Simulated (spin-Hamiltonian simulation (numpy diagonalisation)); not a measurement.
# A muon and two ³¹P nuclei

Without an applied field, a muon's spin precesses in the fields of nearby nuclear moments. The curve is computed for a muon at rest with two ³¹P nuclei 1.45 Å away that it sees at an angle of 135°, averaged over a powder.

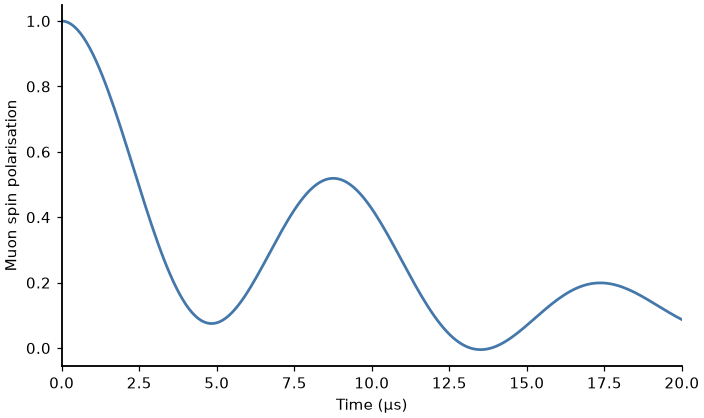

The polarisation first falls to 0.07 at 4.8 µs. Several frequencies overlap in the signal; the strongest parts are near 0.12 and 0.09 MHz. They scale with the dipolar frequency (μ₀/4π) h γ_μ γ_n / r³, 0.051 MHz for the ³¹P nuclei, and so with 1/r³: the signal measures the distance to them. The whole curve is multiplied by a slow Gaussian damping (0.064 µs⁻¹) that stands for all other nuclei, so it tends to zero at long times.
